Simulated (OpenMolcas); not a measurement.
## Single-point calculation, with input and output: AlHCl2

The run: single-point calculation of AlHCl2, SMILES [H][Al]([Cl])[Cl]. Method and program: HF/STO-3G, RHF (OpenMolcas 26.06).

The geometry comes from this level: GFN2-xTB.

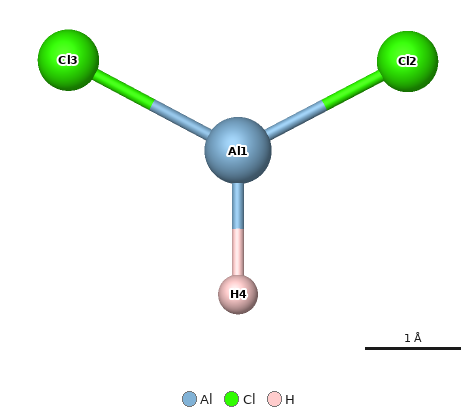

The structure (ball-and-stick view, seen on its broad side; atoms are numbered from 1 in the order of the input). Sticks mark near contacts. Bond lengths as drawn: Al–Cl 2.02 Å and Al–H 1.52 Å.

**Results in brief**

```tsv
quantity	value
outcome	converged
total energy	−1148.933503 hartree
basis functions	28
HOMO	−10.33 eV
LUMO	7.08 eV
dipole moment	2.05 debye
hardware	1 thread of Arm Neoverse V1, 24 GiB of memory available, shared host
wall time	1.6 s
peak memory	0.37 GiB
```

**Input**
```
>>> EXPORT MOLCAS_PRINT=2

&GATEWAY
 BasLib
 $CurrDir
 Coord
 4
 angstrom
 Al      -0.047750      -0.080660      -0.000420
 Cl       1.971850      -0.182600       0.014280
 Cl      -1.095680       1.649890      -0.015830
 H       -0.828410      -1.386630       0.001980
 Basis
 STO-3G
 Group
 NoSym

&SEWARD

&SCF
 PrOrbitals
 1 1
```

Launch command:
```bash
export MOLCAS_MEM=1860
pymolcas step1.inp > step1.log
```

**Log**
```
--- Start Module: gateway ---

                                              &GATEWAY

                       available to each process: 1.9 GB of memory, 1 thread

 Basis Set     1 Label: AL.STO-3G
 Basis set is read from library:.
 basistype.tbl is not found

 Basis Set     2 Label: CL.STO-3G
 Basis set is read from library:.
 basistype.tbl is not found

 Basis Set     3 Label: H.STO-3G
 Basis set is read from library:.
 basistype.tbl is not found

++    Symmetry information:
      ---------------------

                    Character Table for C1

                             E
                    a        1  x, y, xy, Rz, z, xz, Ry, yz, Rx, I
--

++    Basis set information:
      ----------------------

      Basis set label: AL.STO-3G.........

      Electronic valence basis set:
      ------------------
      Associated Effective Charge  13.000000 au
      Associated Actual Charge     13.000000 au
      Nuclear Model: Point charge

      Shell  nPrim  nBasis  Cartesian Spherical Contaminant
         s       9       3        X
         p       6       2        X

      Basis set label: CL.STO-3G.........

      Electronic valence basis set:
      ------------------
      Associated Effective Charge  17.000000 au
      Associated Actual Charge     17.000000 au
      Nuclear Model: Point charge

      Shell  nPrim  nBasis  Cartesian Spherical Contaminant
         s       9       3        X
         p       6       2        X

      Basis set label: H.STO-3G.........

      Electronic valence basis set:
      ------------------
      Associated Effective Charge   1.000000 au
      Associated Actual Charge      1.000000 au
      Nuclear Model: Point charge

      Shell  nPrim  nBasis  Cartesian Spherical Contaminant
         s       3       1        X
--

++    Molecular structure info:
      -------------------------

                    ************************************************
                    **** Cartesian Coordinates / bohr, angstrom ****
                    ************************************************

     Center  Label                x              y              z                     x              y              z
        1      AL1             -0.090234      -0.152425      -0.000794             -0.047750      -0.080660      -0.000420
        2      CL2              3.726256      -0.345064       0.026985              1.971850      -0.182600       0.014280
        3      CL3             -2.070535       3.117840      -0.029914             -1.095680       1.649890      -0.015830
        4      H4              -1.565468      -2.620351       0.003742             -0.828410      -1.386630       0.001980

                    ***************************************
                    *    InterNuclear Distances / bohr    *
                    ***************************************

               1 AL1           2 CL2           3 CL3           4 H4
    1 AL1      0.000000
    2 CL2      3.821451        0.000000
    3 CL3      3.823228        6.752610        0.000000
    4 H4       2.875238        5.760193        5.760474        0.000000

                    *******************************************
                    *    InterNuclear Distances / angstrom    *
                    *******************************************

               1 AL1           2 CL2           3 CL3           4 H4
    1 AL1      0.000000
    2 CL2      2.022225        0.000000
    3 CL3      2.023165        3.573327        0.000000
    4 H4       1.521510        3.048163        3.048312        0.000000
--

            Nuclear Potential Energy            168.85806437 au

--- Stop Module: gateway /rc=_RC_ALL_IS_WELL_ ---

--- Start Module: seward ---

                                              &SEWARD

                       available to each process: 1.9 GB of memory, 1 thread

               SEWARD will generate:
                  Multipole Moment integrals up to order  2
                  Kinetic Energy integrals
                  Nuclear Attraction integrals (point charge)
                  One-Electron Hamiltonian integrals
                  Velocity integrals
                  Orbital angular momentum around (  0.5503   0.9212  -0.0012 )
                  Velocity quadrupole around (  0.5503   0.9212  -0.0012 )
                  Two-Electron Repulsion integrals

                   Integrals are discarded if absolute value <: 1.00E-14
                   Integral cutoff threshold is set to       <: 1.00E-16

            Nuclear Potential Energy            168.85806437 au

      Basis set specifications :
      Symmetry species         a
      Basis functions           28

--- Stop Module: seward /rc=_RC_ALL_IS_WELL_ ---

--- Start Module: scf ---

                                                &SCF

                       available to each process: 1.9 GB of memory, 1 thread

++    Input section:
      --------------

      Header of the integral files:

      Cartesian coordinates in angstrom:
      -----------------------------------------------------
      No.  Label        X            Y            Z
      -----------------------------------------------------
       1   AL1       -0.04775000  -0.08066000  -0.00042000
       2   CL2        1.97185000  -0.18260000   0.01428000
       3   CL3       -1.09568000   1.64989000  -0.01583000
       4   H4        -0.82841000  -1.38663000   0.00198000
      -----------------------------------------------------
      Nuclear repulsion energy =  168.85806437
--

++    Orbital specifications:
      -----------------------

      Symmetry species               1
                                     a
      Frozen orbitals                0
      Occupied orbitals             24
      Secondary orbitals             4
      Deleted orbitals               0
      Total number of orbitals      28
      Number of basis functions     28
--

      Molecular charge                           0.000

++    Optimization specifications:
      ----------------------------

      SCF Algorithm: Conventional
      Minimized density differences are used
      Number of density matrices in core                 5
      Maximum number of NDDO SCF iterations            400
      Maximum number of HF SCF iterations              400
      Threshold for SCF energy change             1.00E-09
      Threshold for density matrix                1.00E-04
      Threshold for Fock matrix                   1.50E-04
      Threshold for linear dependence             1.00E-09
      Threshold at which DIIS is turned on        1.50E-01
      Maximum depth in the DIIS procedure                5
      Maximum depth in the BFGS Hessian update          30
      Threshold at which QNR/C2DIIS is turned on  7.50E-02
      Threshold for Norm(delta) (QNR/C2DIIS)      1.00E-03
      All orbitals punched on: SCFORB
--

      Input vectors read from INPORB
      Orbital file label: *Guess orbitals

++ Convergence information
                                   SCF        iterations: Energy and convergence statistics

Iter     Tot. SCF        One-elec.       Two-elec.     Energy      Max Dij or  Max Fij      DNorm      TNorm      AccCon     Time
         Energy          Energy          Energy        Change      Delta Norm                                                in Sec.

 The total and one-electron energies are shifted by a value of      1000. a.u.

   1  -148.809604641  -931.907089873   614.239420861   0.00E+00    2.37E-01*   1.17E-01*    1.10E+01   1.42E+02   None         0.
   2  -148.932551352  -932.206208565   614.415592841  -1.23E-01*   1.56E-02*   1.71E-02*    1.33E+00   1.42E+02   EDIIS        0.
   3  -148.933480675  -932.204600480   614.413055433  -9.29E-04*   1.96E-03*   1.90E-03*    9.15E-02   1.42E+02   c2DIIS       0.
   4  -148.933502292  -932.226904117   614.435337453  -2.16E-05*   4.58E-04    3.00E-04*    9.52E-03   1.42E+02   QNRc2DIIS    0.
   5  -148.933502879  -932.227873802   614.436306551  -5.87E-07*   1.72E-04    6.40E-05     1.16E-03   1.42E+02   QNRc2DIIS    0.
   6  -148.933502922  -932.228471095   614.436903802  -4.32E-08*   2.38E-05    9.48E-06     1.77E-04   1.42E+02   QNRc2DIIS    0.
   7  -148.933502923  -932.228398510   614.436831216  -1.01E-09*   1.02E-05    3.02E-06     2.84E-05   1.42E+02   QNRc2DIIS    0.
   8  -148.933502923  -932.228375054   614.436807760  -7.30E-11    2.36E-06    8.60E-07     3.90E-04   1.42E+02   QNRc2DIIS    0.

       Convergence after   8 Iterations
--

 *****************************************************************************************************************************
 *                                             SCF/KS-DFT Program, Final results                                             *
 *                                                       Final Results                                                       *
 *****************************************************************************************************************************

::    Total SCF energy                              -1148.9335029233
      One-electron energy                           -1932.2283750543
      Two-electron energy                             614.4368077596
      Nuclear repulsion energy                        168.8580643715
      Kinetic energy (interpolated)                  1129.7407964756
      Virial theorem                                    1.0169885929
      Total spin, S(S+1)                                0.0000000000
      Total spin, S                                     0.0000000000
      Max non-diagonal density matrix element           0.0000034997
      Max non-diagonal Fock matrix element              0.0000004675

      All orbitals with orbital energies smaller than  E(LUMO)+0.5 are printed

++    Molecular orbitals:
      -------------------

      Title: SCF orbitals

      Molecular orbitals for symmetry species 1: a

          Orbital            1         2         3         4         5         6         7         8         9        10
          Energy         -103.6337 -103.6334  -57.9471  -10.3290  -10.3287   -7.7722   -7.7720   -7.7678   -7.7675   -7.7674
          Occ. No.          2.0000    2.0000    2.0000    2.0000    2.0000    2.0000    2.0000    2.0000    2.0000    2.0000

          Orbital           11        12        13        14        15        16        17        18        19        20
          Energy           -7.7672   -4.8639   -3.0936   -3.0913   -3.0911   -1.0175   -0.9971   -0.5512   -0.4537   -0.4440
          Occ. No.          2.0000    2.0000    2.0000    2.0000    2.0000    2.0000    2.0000    2.0000    2.0000    2.0000

          Orbital           21        22        23        24        25        26        27        28
          Energy           -0.4191   -0.3969   -0.3924   -0.3795    0.2602    0.3050    0.5530    0.6175
          Occ. No.          2.0000    2.0000    2.0000    2.0000    0.0000    0.0000    0.0000    0.0000

--

++    Molecular charges:
      ------------------

      Mulliken charges per centre and basis function type
      ---------------------------------------------------

                AL1     CL2     CL3     H4
      1s       4.8580  5.9875  5.9874  1.2173
      2px      2.3876  3.5753  3.8477  0.0000
      2pz      2.1286  3.9356  3.9358  0.0000
      2py      2.4810  3.9653  3.6929  0.0000
      Total   11.8553 17.4636 17.4638  1.2173

      N-E      1.1447 -0.4636 -0.4638 -0.2173

      Total electronic charge=   48.000000

      Total            charge=   -0.000000
--

++    Molecular properties:
      ---------------------

      Charge (e):
                      =   -0.0000
      Dipole Moment (debye):
      Origin of the operator (angstrom)=    0.2912    0.4875   -0.0006
                   X= -1.0461E+00               Y= -1.7605E+00               Z= -2.6460E-03           Total=  2.0479E+00
      Quadrupole Moment (debye*angstrom):
      Origin of the operator (angstrom)=    0.2912    0.4875   -0.0006
                  XX= -4.3478E+01              XY=  4.6736E+00              XZ= -1.1014E-01              YY= -3.8444E+01
                  YZ=  7.5258E-02              ZZ= -3.0469E+01
      In traceless form (debye*angstrom)
                  XX= -9.0214E+00              XY=  7.0104E+00              XZ= -1.6521E-01              YY= -1.4700E+00
                  YZ=  1.1289E-01              ZZ=  1.0491E+01
--

--- Stop Module: scf /rc=_RC_ALL_IS_WELL_ ---

.##################.
.# Happy landing! #.
.##################.

    Timing: Wall=1.36 User=1.01 System=0.35
```

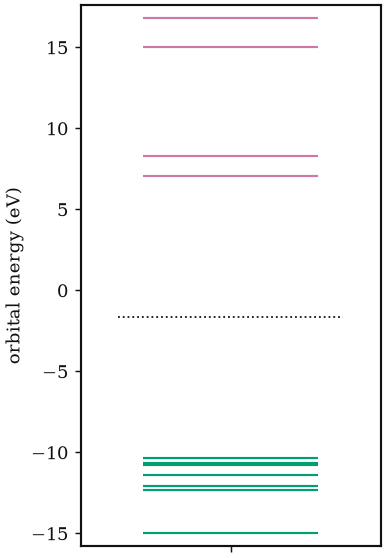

Orbital energies near the frontier; the dotted line parts filled from empty levels, and levels within 0.02 eV of each other stand side by side. Highest filled −10.33 eV, lowest empty 7.08 eV, 17.41 eV apart.

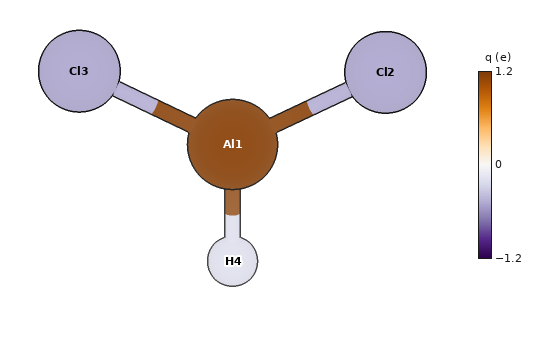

Mulliken charges, as the colour of each atom (ball-and-stick view, seen at a tilt; atoms are numbered from 1 in the order of the input). By element: Al +1.14, Cl −0.46 and H −0.22 e.
